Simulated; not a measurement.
The calculation's input:

```
crystal:
  periodic: [false, false, false]
  atoms:
    - { symbol: Zn, position_ang: [0.325732, -0.053989, 0.137787] }
    - { symbol: Cl, position_ang: [0.807611, 0.183184, 2.276736] }
    - { symbol: O, position_ang: [-0.088839, -0.109563, -1.594074] }
    - { symbol: H, position_ang: [0.355767, -0.832741, -2.06197] }
    - { symbol: P, position_ang: [-2.997518, -0.34913, 1.16803] }
    - { symbol: H, position_ang: [-2.713997, -1.314539, 0.147341] }
    - { symbol: H, position_ang: [-3.105903, -1.359686, 2.173841] }
    - { symbol: H, position_ang: [-1.614952, -0.111835, 1.44251] }
basis:
  gaussian: { orbitals: def2-SVP }
hamiltonian:
  xc: b3lyp
relax:
  f_tol: 0.03
  max_steps: 50
output:
  orbitals: {}
```

Command:

```sh
dft run input.yaml --threads 2 --pin off --max-ram 3072MiB --backend cpu --events-out ev --progress --plain --runs-dir out
```

The fields are those of the run's last geometry, not of the input's.

All numbers below come from RKS B3LYP/def2-SVP.

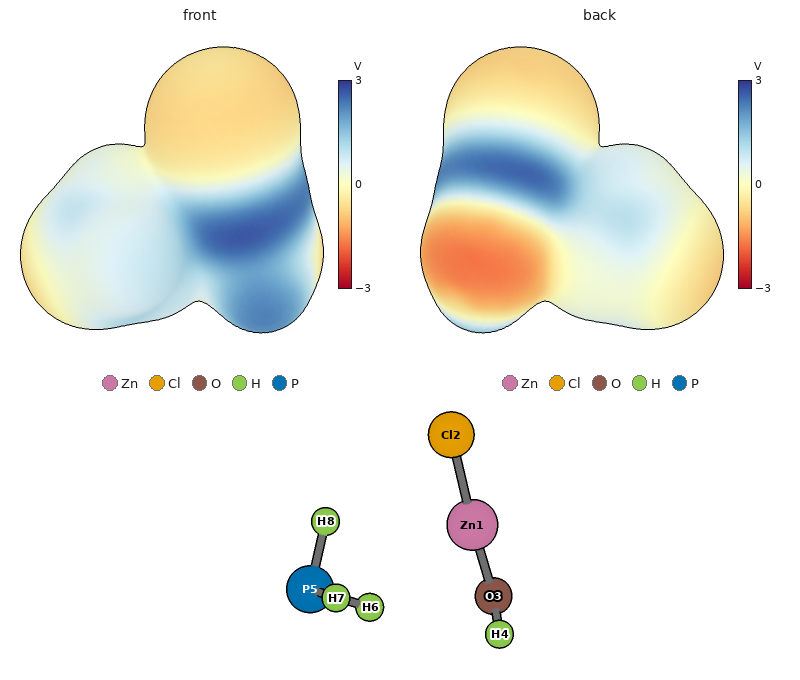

ClHOZn···PH₃. The molecular electrostatic potential painted on the density surface at 0.002 e/bohr³, seen from the front and from behind; the colour scale runs from red (negative) to blue (positive). The bare structure is drawn below in the same view.

Which sites attract a positive test charge, and which a negative one?

A positive charge is drawn to the negative regions and a negative charge to the positive ones. The most negative region (about −1.7 V) lies over O3, the most positive (about +2.6 V) over Zn1. O3 is a likely acceptor of a hydrogen bond.

Run time: a run of the B3LYP/def2-SVP relaxation behind this (8 atoms in its input) took 96 s (wall time) on 2 threads of Arm Neoverse V1, with a peak memory of 0.23 GiB. The host was shared, so the time is rough. The program was a development build.
